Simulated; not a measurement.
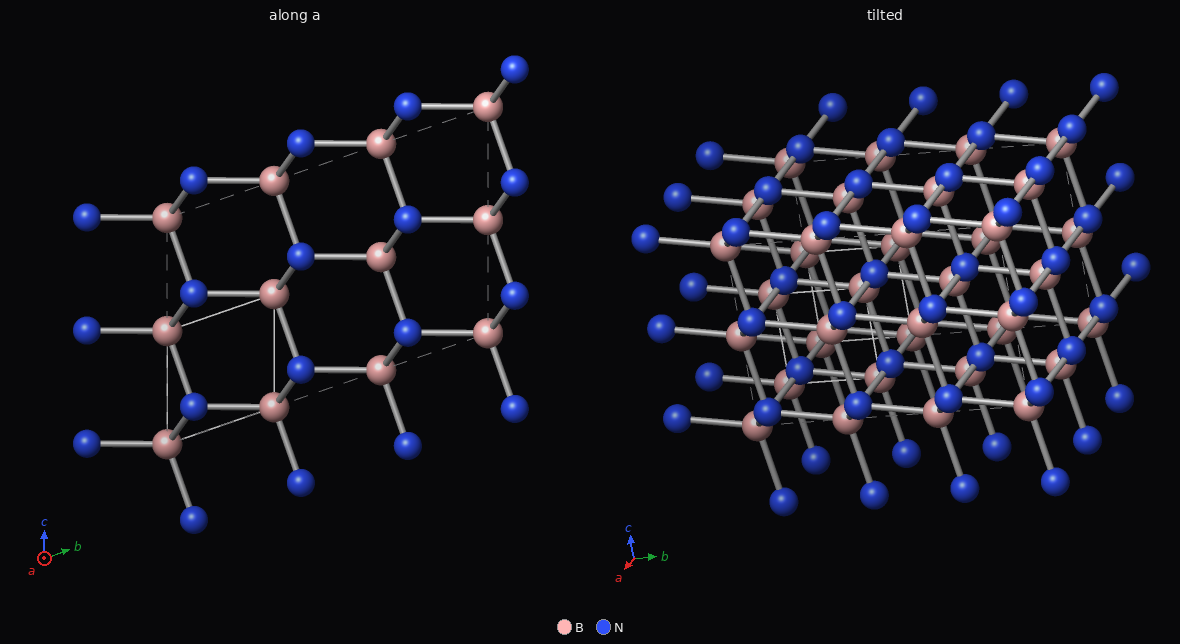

A ball-and-stick picture of a crystal structure, seen along the a axis and slightly off an axis. One simulation cell is drawn solid; the view covers 2×3×2 cells. Some neighbours outside the box are added.

The program read this input:
```yaml
crystal:
  lattice:
    - [0.0, 1.7867772104, 1.8125564011]
    - [1.7867772104, 0.0, 1.8125564011]
    - [1.7867772104, 1.7867772104, 0.0]
  atoms:
    - { symbol: B, position: [0.0, 0.0, 0.0] }
    - { symbol: "N", position: [0.25, 0.25, 0.25] }
kpoints:
  mp_grid: { grid: [10, 10, 10] }
hamiltonian:
  xc: r2scan
scf:
  occupations: { method: fixed }
dielectric: {}
```
Run as:
```sh
dft run input.yaml --threads 2 --pin off --max-ram 20275MiB --backend cpu --events-out ev --progress --plain --runs-dir out
```

All computed values are from the program, DFT, r2SCAN, plane waves, PAW. Settings: a 500 eV plane-wave basis, k-grid 10×10×10, no spin polarisation.

> What does the calculation say: metal or gapped?

An insulator at this level, with a gap of 4.89 eV, indirect; the smallest direct gap is 9.58 eV.

> Give the high-frequency dielectric constant.

ε∞ averages 4.4.

The structure was taken from a structure type filled with these elements by a generator (whether the compound takes this form wasn't checked). The cell was then strained or its atoms displaced on purpose. It was run through an electronic-structure code as a DFT input.

Timing: the run behind this (2 atoms in its input) took 15 s of wall time on 2 threads of AMD EPYC 7R13 (Zen 3), with a peak memory of 0.7 GiB. The host was shared, so the time is rough. The program was a development build.
